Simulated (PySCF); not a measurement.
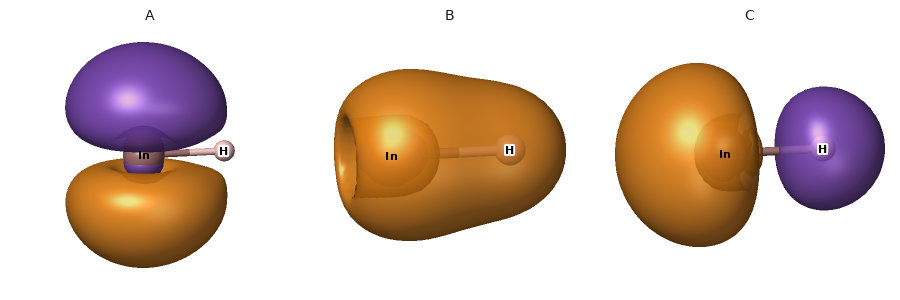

Figure. InH (charge +1, doublet). Three frontier α-spin orbitals, each drawn at the value that holds 80 % of its norm (orange and purple are the two phases), in no order; of a degenerate pair one member is drawn.

Core potentials replace the inner electrons of In.

The calculation used PBE0/def2-SVPD, non-relativistic Hamiltonian with scalar-relativistic core potentials where named, at a bond length of 1.874 Å (PySCF 2.14.0).

### Label each orbital by symmetry, say whether it is occupied, and order them by energy.

Orbital B: σ, occupied in this spin, −17.98 eV; shared between the atoms (In 65 %, H 35 %).
Orbital C: σ, occupied in this spin, −13.81 eV; mainly on In (65 %).
Orbital A: π, empty in this spin, −7.89 eV; almost wholly on In.
